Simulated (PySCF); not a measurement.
**Geometry relaxation, with input and output: AsF3**

System: AsF3 (arsenic trifluoride), SMILES F[As](F)F.
Method: MP2/ANO-RCC-MB, RHF, sfX2C (PySCF 2.14.0).

The geometry comes from this level: PBE0-D4/def2-TZVP. Figures and captions count atoms from 1; the log counts them from 0 in places.

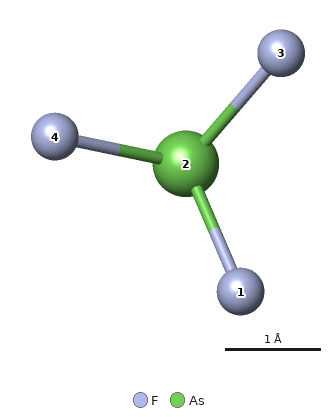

**Figure 1.** The input geometry (ball-and-stick view, seen on its broad side; atoms are numbered from 1 in the order of the input). Bond lengths as drawn: As–F 1.72 Å.

Input file (run.py)
```python
from pyscf import gto, scf, mp
from pyscf.geomopt.geometric_solver import kernel as optimise

mol = gto.M(
    atom='''
F     -0.842572     0.747557     2.575035
As    -0.872959    -0.864058    -0.237406
F      2.275174    -1.636371    -0.213048
F     -0.559661     1.752872    -2.124581
''',
    charge=0,
    spin=0,
    unit='bohr',
    max_memory=1860,
    verbose=3,
    basis='ano-rcc-mb',
)

mf = scf.RHF(mol)
mf = mf.sfx2c1e()
mf.conv_tol = 1e-10
mf.kernel()
if not mf.converged:
    mf = mf.newton().run(mf.mo_coeff, mf.mo_occ)
pt = mp.MP2(mf, frozen=12).run()
converged, mol_eq = optimise(pt, maxsteps=60, convergence_set='GAU_TIGHT')
print('converged:', converged)
print(mol_eq.tostring())

mf.reset(mol_eq)
mol = mol_eq
mf.kernel()
if not mf.converged:
    mf = mf.newton().run(mf.mo_coeff, mf.mo_occ)
pt = mp.MP2(mf, frozen=12).run()
e_final = pt.e_tot
print('Final energy', e_final)
```

Launch command:
```bash
OMP_NUM_THREADS=1 python run.py
```

What the program printed
```
converged SCF energy = -2557.49474333145
E(RMP2) = -2557.56769434843  E_corr = -0.072951016980474
E(SCS-RMP2) = -2557.57092030793  E_corr = -0.0761769764819504

#|     Arguments passed to driver run_optimizer():      |#
convergence_set           GAU_TIGHT
customengine              <pyscf.geomopt.geometric_solver.PySCFEngine object>
maxiter                   60
----------------------------------------------------------
Custom engine selected.
Bonds will be generated from interatomic distances less than 1.20 times sum of covalent radii
12 internal coordinates being used (instead of 12 Cartesians)
Internal coordinate system (atoms numbered from 1):
Distance 1-2
Distance 2-3
Distance 2-4
Angle 1-2-3
Angle 1-2-4
Angle 3-2-4
Translation-X 1-4
Translation-Y 1-4
Translation-Z 1-4
Rotation-A 1-4
Rotation-B 1-4
Rotation-C 1-4
<class 'geometric.internal.Distance'> : 3
<class 'geometric.internal.Angle'> : 3
<class 'geometric.internal.TranslationX'> : 1
<class 'geometric.internal.TranslationY'> : 1
<class 'geometric.internal.TranslationZ'> : 1
<class 'geometric.internal.RotationA'> : 1
<class 'geometric.internal.RotationB'> : 1
<class 'geometric.internal.RotationC'> : 1
> ===== Optimization Info: ====
> Job type: Energy minimization
> Maximum number of optimization cycles: 60
> Initial / maximum trust radius (Angstrom): 0.100 / 0.300
> Convergence Criteria:
> Will converge when all 5 criteria are reached:
>  |Delta-E| < 1.00e-06
>  RMS-Grad  < 1.00e-05
>  Max-Grad  < 1.50e-05
>  RMS-Disp  < 4.00e-05
>  Max-Disp  < 6.00e-05
> === End Optimization Info ===

Geometry optimization cycle 1
Cartesian coordinates (Angstrom)
 Atom        New coordinates             dX        dY        dZ
   F  -0.445870   0.395590   1.362650    0.000000  0.000000  0.000000
  As  -0.461950  -0.457240  -0.125630    0.000000  0.000000  0.000000
   F   1.203970  -0.865930  -0.112740    0.000000  0.000000  0.000000
   F  -0.296160   0.927580  -1.124280    0.000000  0.000000  0.000000
converged SCF energy = -2557.49474333161
E(RMP2_Scanner) = -2557.5676943477  E_corr = -0.0729510160879353
E(SCS-RMP2_Scanner) = -2557.57092030713  E_corr = -0.0761769755208724
--------------- RMP2_Scanner gradients ---------------
         x                y                z
0 F    -0.0010292237    -0.0469209899    -0.0816670057
1 As     0.1018060083     0.1007549499     0.0276752783
2 F    -0.0915338181     0.0222720937    -0.0007460754
3 F    -0.0092429664    -0.0761060537     0.0547378027
----------------------------------------------
cycle 1: E = -2557.56769435  dE = -2557.57  norm(grad) = 0.218867
Step    0 : Gradient = 1.094e-01/1.459e-01 (rms/max) Energy = -2557.5676943477
Hessian Eigenvalues: 5.00000e-02 5.00000e-02 5.00000e-02 ... 3.41002e-01 3.41016e-01 3.41025e-01

Geometry optimization cycle 2
Cartesian coordinates (Angstrom)
 Atom        New coordinates             dX        dY        dZ
   F  -0.478882   0.425676   1.464945   -0.033012  0.030086  0.102295
  As  -0.497874  -0.492792  -0.135391   -0.035924 -0.035552 -0.009761
   F   1.294681  -0.930439  -0.121086    0.090711 -0.064508 -0.008346
   F  -0.317935   0.997554  -1.208468   -0.021775  0.069974 -0.084188
converged SCF energy = -2557.52152836052
E(RMP2_Scanner) = -2557.60532139063  E_corr = -0.083793030115889
E(SCS-RMP2_Scanner) = -2557.61099148131  E_corr = -0.0894631207911265
--------------- RMP2_Scanner gradients ---------------
         x                y                z
0 F    -0.0005559494    -0.0081136806    -0.0135615121
1 As     0.0179342332     0.0177489053     0.0048750021
2 F    -0.0154688728     0.0032874812    -0.0002279016
3 F    -0.0019094110    -0.0129227060     0.0089144116
----------------------------------------------
cycle 2: E = -2557.60532139  dE = -0.037627  norm(grad) = 0.0375598
Step    1 : Displace = 1.000e-01/1.116e-01 (rms/max) Trust = 1.000e-01 (=) Grad = 1.878e-02/2.570e-02 (rms/max) E (change) = -2557.6053213906 (-3.763e-02) Quality = 0.976
Hessian Eigenvalues: 5.00000e-02 5.00000e-02 5.00000e-02 ... 3.19757e-01 3.41008e-01 3.41021e-01

Geometry optimization cycle 3
Cartesian coordinates (Angstrom)
 Atom        New coordinates             dX        dY        dZ
   F  -0.482624   0.432258   1.482164   -0.003742  0.006582  0.017219
  As  -0.508767  -0.503572  -0.138351   -0.010893 -0.010781 -0.002961
   F   1.311217  -0.939360  -0.122000    0.016536 -0.008921 -0.000914
   F  -0.319835   1.010674  -1.221812   -0.001900  0.013120 -0.013344
converged SCF energy = -2557.52083074896
E(RMP2_Scanner) = -2557.6068616177  E_corr = -0.08603086874076
E(SCS-RMP2_Scanner) = -2557.61313615148  E_corr = -0.0923054025242747
--------------- RMP2_Scanner gradients ---------------
         x                y                z
0 F    -0.0000236498    -0.0024685690    -0.0043418304
1 As     0.0053300788     0.0052746251     0.0014485718
2 F    -0.0048452052     0.0012173915    -0.0000312380
3 F    -0.0004612239    -0.0040234476     0.0029244966
----------------------------------------------
cycle 3: E = -2557.60686162  dE = -0.00154023  norm(grad) = 0.0115407
Step    2 : Displace = 1.806e-02/1.881e-02 (rms/max) Trust = 1.414e-01 (+) Grad = 5.770e-03/7.637e-03 (rms/max) E (change) = -2557.6068616177 (-1.540e-03) Quality = 1.297
Hessian Eigenvalues: 5.00000e-02 5.00000e-02 5.00000e-02 ... 2.51836e-01 3.41008e-01 3.41021e-01

Geometry optimization cycle 4
Cartesian coordinates (Angstrom)
 Atom        New coordinates             dX        dY        dZ
   F  -0.485954   0.435019   1.491995   -0.003330  0.002760  0.009831
  As  -0.511801  -0.506574  -0.139175   -0.003034 -0.003002 -0.000824
   F   1.319826  -0.945727  -0.122845    0.008609 -0.006368 -0.000844
   F  -0.322081   1.017283  -1.229975   -0.002246  0.006610 -0.008163
converged SCF energy = -2557.51992449837
E(RMP2_Scanner) = -2557.60704688839  E_corr = -0.0871223900214556
E(SCS-RMP2_Scanner) = -2557.61360551571  E_corr = -0.0936810173437567
--------------- RMP2_Scanner gradients ---------------
         x                y                z
0 F    -0.0000013180    -0.0002193302    -0.0003869298
1 As     0.0004731685     0.0004680293     0.0001284329
2 F    -0.0004315050     0.0001094015    -0.0000025755
3 F    -0.0000403455    -0.0003581006     0.0002610723
----------------------------------------------
cycle 4: E = -2557.60704689  dE = -0.000185271  norm(grad) = 0.00102638
Step    3 : Displace = 9.553e-03/1.074e-02 (rms/max) Trust = 2.000e-01 (+) Grad = 5.132e-04/6.778e-04 (rms/max) E (change) = -2557.6070468884 (-1.853e-04) Quality = 1.080
Hessian Eigenvalues: 5.00000e-02 5.00000e-02 5.00000e-02 ... 2.51718e-01 3.41008e-01 3.41021e-01

Geometry optimization cycle 5
Cartesian coordinates (Angstrom)
 Atom        New coordinates             dX        dY        dZ
   F  -0.486285   0.435288   1.492963   -0.000331  0.000269  0.000967
  As  -0.512091  -0.506861  -0.139254   -0.000290 -0.000287 -0.000079
   F   1.320671  -0.946358  -0.122929    0.000845 -0.000630 -0.000084
   F  -0.322305   1.017931  -1.230780   -0.000224  0.000648 -0.000805
converged SCF energy = -2557.51981858485
E(RMP2_Scanner) = -2557.60704847055  E_corr = -0.0872298856927636
E(SCS-RMP2_Scanner) = -2557.61363520785  E_corr = -0.0938166230006767
--------------- RMP2_Scanner gradients ---------------
         x                y                z
0 F     0.0000000678    -0.0000069433    -0.0000124116
1 As     0.0000150181     0.0000147511     0.0000039985
2 F    -0.0000138927     0.0000036587    -0.0000000549
3 F    -0.0000011932    -0.0000114664     0.0000084681
----------------------------------------------
cycle 5: E = -2557.60704847  dE = -1.58216e-06  norm(grad) = 3.27475e-05
Step    4 : Displace = 9.391e-04/1.058e-03 (rms/max) Trust = 2.828e-01 (+) Grad = 1.637e-05/2.143e-05 (rms/max) E (change) = -2557.6070484705 (-1.582e-06) Quality = 1.059
Hessian Eigenvalues: 5.00000e-02 5.00000e-02 5.00000e-02 ... 2.51680e-01 3.41008e-01 3.41021e-01

Geometry optimization cycle 6
Cartesian coordinates (Angstrom)
 Atom        New coordinates             dX        dY        dZ
   F  -0.486297   0.435296   1.492996   -0.000012  0.000009  0.000033
  As  -0.512100  -0.506870  -0.139256   -0.000009 -0.000009 -0.000002
   F   1.320700  -0.946380  -0.122932    0.000029 -0.000022 -0.000003
   F  -0.322313   1.017953  -1.230808   -0.000008  0.000022 -0.000028
converged SCF energy = -2557.51981499961
E(RMP2_Scanner) = -2557.60704856114  E_corr = -0.0872335615247208
E(SCS-RMP2_Scanner) = -2557.61363619016  E_corr = -0.0938211905472647
--------------- RMP2_Scanner gradients ---------------
         x                y                z
0 F     0.0000000201     0.0000000704     0.0000000949
1 As    -0.0000001052    -0.0000001527    -0.0000000654
2 F     0.0000000594     0.0000000085     0.0000000052
3 F     0.0000000256     0.0000000739    -0.0000000348
----------------------------------------------
cycle 6: E = -2557.60704856  dE = -9.05898e-08  norm(grad) = 2.52917e-07
```

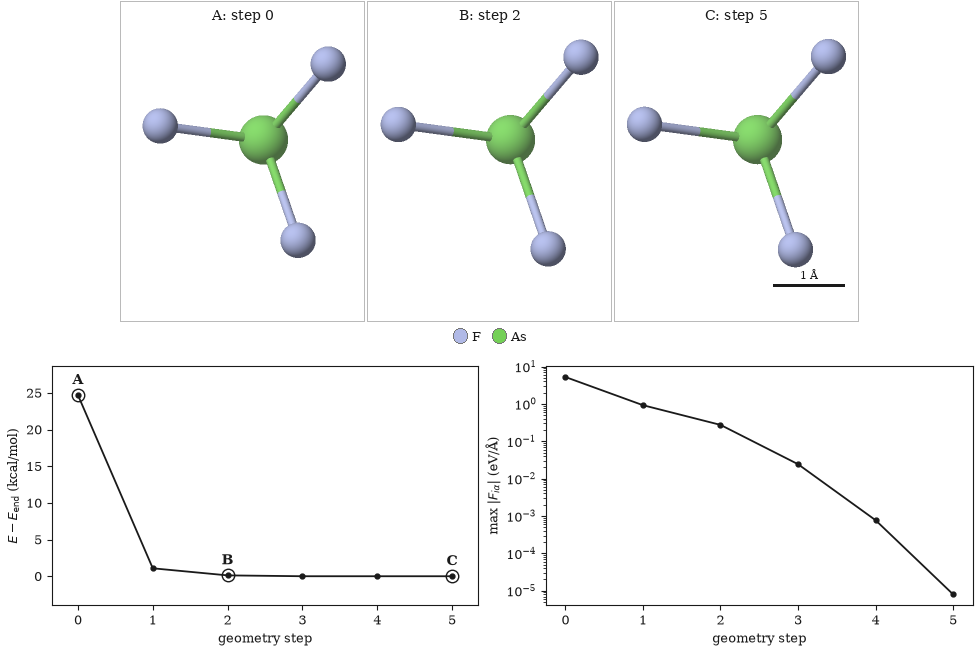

**Figure 2.** Frames of the relaxation (ball-and-stick view, seen at a tilt) above the curves, on which the letters mark them (steps are counted from 0).

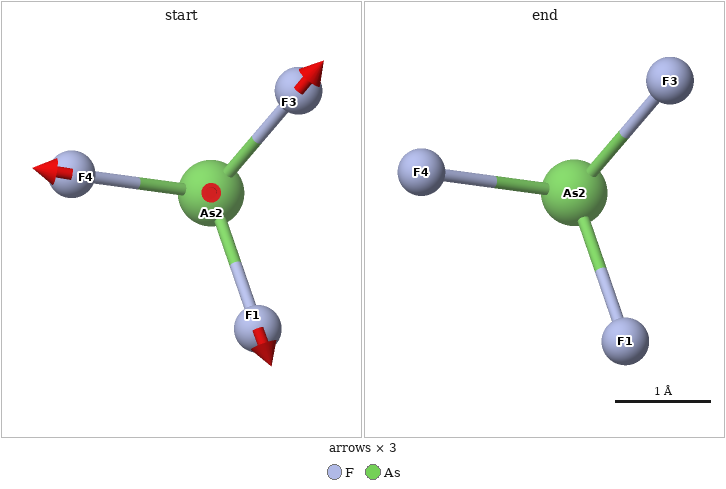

**Figure 3.** Before (left) and after (right) the relaxation, at one scale (ball-and-stick view, seen at a tilt). The red arrows give the displacements, magnified 3 times. Over 5 geometry steps the energy falls by 24.7 kcal/mol. Largest force component: 5.2 eV/Å at the start, under 0.0001 eV/Å at the end. The largest moves after the best rigid fit, 0.14 Å, are those of F1, F3 and F4. By element the largest moves are F 0.14 Å, As 0.07 Å. Among the contacts that change: As2–F3 1.715 → 1.885 Å. (Atoms are counted from 1 in the order of the input.)

```
Step    5 : Displace = 3.189e-05/3.619e-05 (rms/max) Trust = 3.000e-01 (+) Grad = 1.265e-07/1.966e-07 (rms/max) E (change) = -2557.6070485611 (-9.059e-08) Quality = 56.768
Hessian Eigenvalues: 5.00000e-02 5.00000e-02 5.00000e-02 ... 2.51680e-01 3.41008e-01 3.41021e-01
Converged! =D

converged: True
F          -0.48629650        0.43529640        1.49299572
As         -0.51209957       -0.50686983       -0.13925622
F           1.32069973       -0.94637970       -0.12293159
F          -0.32231318        1.01795313       -1.23080791
converged SCF energy = -2557.51981499961
E(RMP2) = -2557.60704843162  E_corr = -0.0872334320048224
E(SCS-RMP2) = -2557.61363610857  E_corr = -0.0938211089583827
Final energy -2557.6070484316165
```

Trajectory as extended XYZ (Å, eV, eV/Å), 6 frames, from step=0 to step=5
```
4
Properties=species:S:1:pos:R:3:forces:R:3 step=0 energy=-69594.96238
F    -0.4459    0.3956    1.3626    0.0529   2.4128   4.1995
As   -0.4620   -0.4572   -0.1256   -5.2351  -5.1810  -1.4231
F     1.2040   -0.8659   -0.1127    4.7069  -1.1453   0.0384
F    -0.2962    0.9276   -1.1243    0.4753   3.9135  -2.8147
4
Properties=species:S:1:pos:R:3:forces:R:3 step=1 energy=-69595.98627
F    -0.4789    0.4257    1.4649    0.0286   0.4172   0.6974
As   -0.4979   -0.4928   -0.1354   -0.9222  -0.9127  -0.2507
F     1.2947   -0.9304   -0.1211    0.7954  -0.1690   0.0117
F    -0.3179    0.9976   -1.2085    0.0982   0.6645  -0.4584
4
Properties=species:S:1:pos:R:3:forces:R:3 step=2 energy=-69596.02818
F    -0.4826    0.4323    1.4822    0.0012   0.1269   0.2233
As   -0.5088   -0.5036   -0.1384   -0.2741  -0.2712  -0.0745
F     1.3112   -0.9394   -0.1220    0.2492  -0.0626   0.0016
F    -0.3198    1.0107   -1.2218    0.0237   0.2069  -0.1504
4
Properties=species:S:1:pos:R:3:forces:R:3 step=3 energy=-69596.03322
F    -0.4860    0.4350    1.4920    0.0001   0.0113   0.0199
As   -0.5118   -0.5066   -0.1392   -0.0243  -0.0241  -0.0066
F     1.3198   -0.9457   -0.1228    0.0222  -0.0056   0.0001
F    -0.3221    1.0173   -1.2300    0.0021   0.0184  -0.0134
4
Properties=species:S:1:pos:R:3:forces:R:3 step=4 energy=-69596.03326
F    -0.4863    0.4353    1.4930    0.0000   0.0004   0.0006
As   -0.5121   -0.5069   -0.1393   -0.0008  -0.0008  -0.0002
F     1.3207   -0.9464   -0.1229    0.0007  -0.0002   0.0000
F    -0.3223    1.0179   -1.2308    0.0001   0.0006  -0.0004
4
Properties=species:S:1:pos:R:3:forces:R:3 step=5 energy=-69596.03326
F    -0.4863    0.4353    1.4930    0.0000   0.0000   0.0000
As   -0.5121   -0.5069   -0.1393    0.0000   0.0000   0.0000
F     1.3207   -0.9464   -0.1229    0.0000   0.0000   0.0000
F    -0.3223    1.0180   -1.2308    0.0000   0.0000   0.0000
```

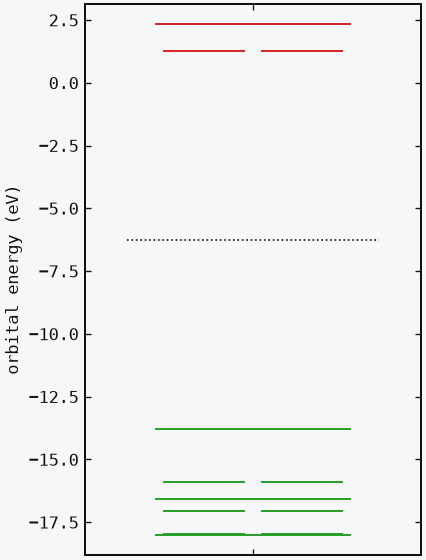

**Figure 4.** Orbital energies near the frontier (SCF reference); the dotted line parts filled from empty levels, and levels within 0.02 eV of each other stand side by side. Highest filled −13.79 eV, lowest empty 1.26 eV, 15.05 eV apart.

Key numbers

```json
{"quantity": "outcome", "value": "converged"}
{"quantity": "total energy", "value": "−2557.607048 hartree"}
{"quantity": "SCF energy", "value": "−2557.519815 hartree"}
{"quantity": "correlation energy", "value": "−0.087233 hartree"}
{"quantity": "basis functions", "value": "33"}
{"quantity": "HOMO of the SCF reference", "value": "−13.79 eV"}
{"quantity": "LUMO of the SCF reference", "value": "1.26 eV"}
{"quantity": "hardware", "value": "1 thread of Arm Neoverse V2, 24 GiB of memory available, shared host"}
{"quantity": "wall time", "value": "3.1 min"}
{"quantity": "peak memory", "value": "0.21 GiB"}
```
